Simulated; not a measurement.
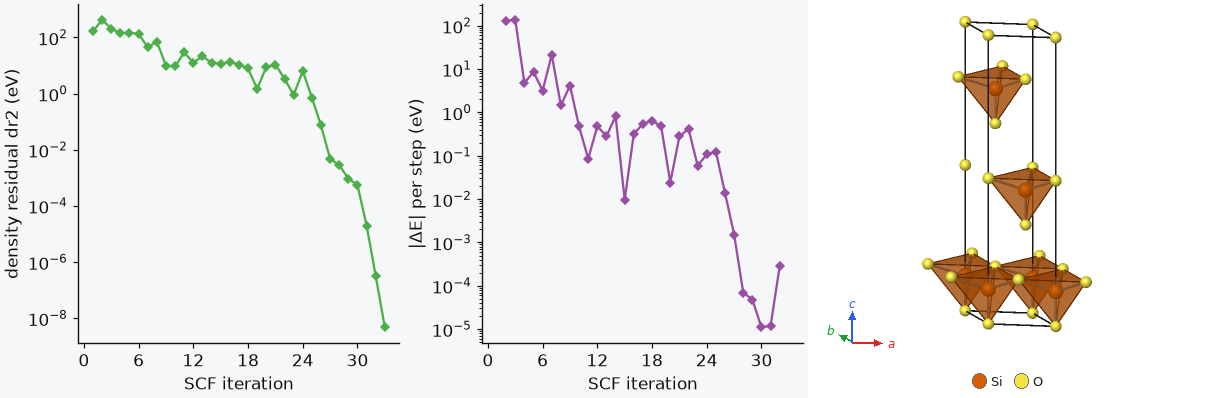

Beside the plot: the structure in its conventional cell.

The plot shows the SCF iterations of a calculation: density residual dr2, step-to-step change of the Harris–Foulkes energy. Energy differences below 3 × 10⁻⁶ eV aren't drawn. The starting density is a sum of atomic densities corrected by a trained network.

SiO$_{2}$ (3 atoms in the cell, total charge +6), run with an electronic-structure code.

```
crystal:
  lattice:
    - [1.4633311203, 0.8448546162, 4.1983298788]
    - [-1.4633311203, 0.8448546162, 4.1983298788]
    - [0.0, -1.6897092324, 4.1983298788]
  atoms:
    - { symbol: Si, position: [0.8788465228, 0.8788465228, 0.8788465228] }
    - { symbol: O, position: [0.9992038487, 0.9992038487, 0.9992038487] }
    - { symbol: O, position: [0.4950821285, 0.4950821285, 0.4950821285] }
basis:
  ecutwfc: 420
kpoints:
  mp_grid: { grid: [12, 12, 12] }
hamiltonian:
  xc: pbe
  dispersion: d3bj
scf:
  occupations: { method: gaussian, width: 0.01 }
  max_iter: 80
output:
  forces: true
  eigenvalues: true
  stress: true
total_charge: 6
```

Command:
```bash
dft run input.yaml --threads 1 --pin off --max-ram 2560MiB --backend cpu --events-out ev --progress --plain --runs-dir out
```

Question: Did the calculation converge?

Answer: Converged, in 33 iterations. The residual falls unevenly and jumps up by a factor of two or more 4 times on the way down.

Question: Read the residual at the first and at the last step drawn.

Answer: It starts near 200 and ends near 5 × 10⁻⁹ eV.

Question: Is anything amiss with this input?

Answer: The input holds a fault (a charge that the system can't hold). The SCF closed all the same, which doesn't make the results meaningful for the real system.

The run behind this (3 atoms in its input) took 18 s (wall time) on one thread of AMD EPYC 7R43 (Zen 3), with a peak memory of 0.38 GiB. The host was shared, so the time is rough. The program was a development build.
